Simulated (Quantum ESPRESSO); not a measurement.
# Band gap under strain: 1T-GeSe₂ monolayer

Runs of 1T-GeSe₂ monolayer, by vdW-DF-cx in Quantum ESPRESSO; each point is a run of its own.

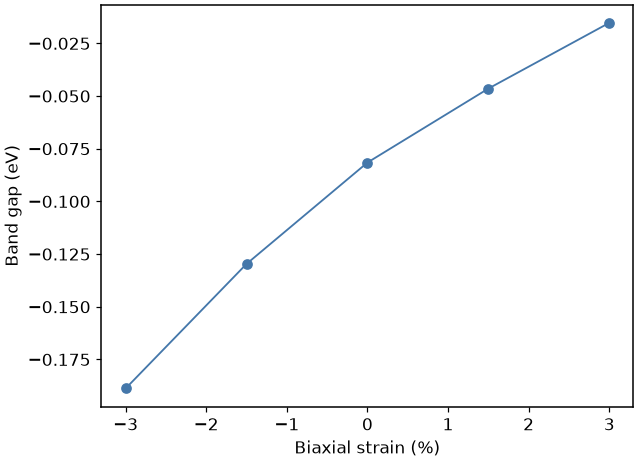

The gap is −0.08 eV in the starting cell, from which the strain counts, −0.19 eV at −3 % and −0.02 eV at +3 %. Among these cells the one at −1.5 % has the lowest energy, so the starting cell isn't quite the equilibrium of this functional. The gaps are taken between the mesh's k-points, so a finer mesh can make them a little smaller.

Values given without a source come from calculations.

Cost of the run (Quantum ESPRESSO, whole script of 5 runs, vdW-DF-cx, GeSe2, k-mesh 12×12×1, cutoff 40 Ry): 7.1 min of wall time on 2 MPI ranks of Arm Neoverse V1, shared host.

[This study's Quantum ESPRESSO runs used version 7.5.]
